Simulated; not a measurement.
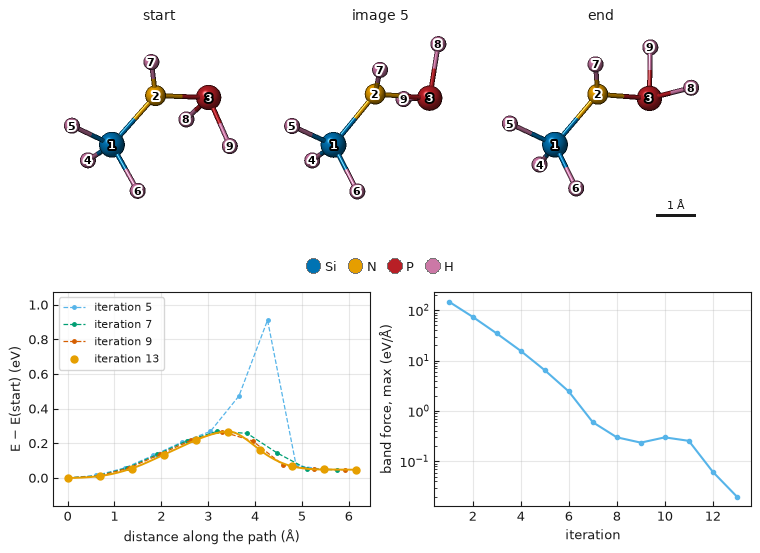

A search for the minimum-energy path of SiPNH₆ by the nudged elastic band. Images are numbered from 0 (start) to 9 (end). The plot follows the band through its iterations. The picture is a ball-and-stick view, seen at a tilt.

All numbers below come from an electronic-structure code, RKS PBE-D4/def2-TZVP. Settings: 8 movable images; no climbing image; force threshold 0.05 eV/Å; iteration limit 60; starting path through a guess of the saddle point.

> How did the profile develop, and is the result final?

The run is converged, with reservations. The band converged in 13 iterations. The largest component of the band force went from 150 to 0.02 eV/Å. No image climbed, so unless symmetry puts the highest image on the saddle point, the true maximum along this path can be higher. The first iteration put the highest image at 36.636 eV. The energy climbs by 0.268 eV to image 5 and then falls by 0.221 eV, so the end point sits at +0.047 eV.

The run took 3.4 min on 2 threads of AMD EPYC 7R43 64-Core Processor (Zen 3) (shared host), peak memory 0.17 GiB.
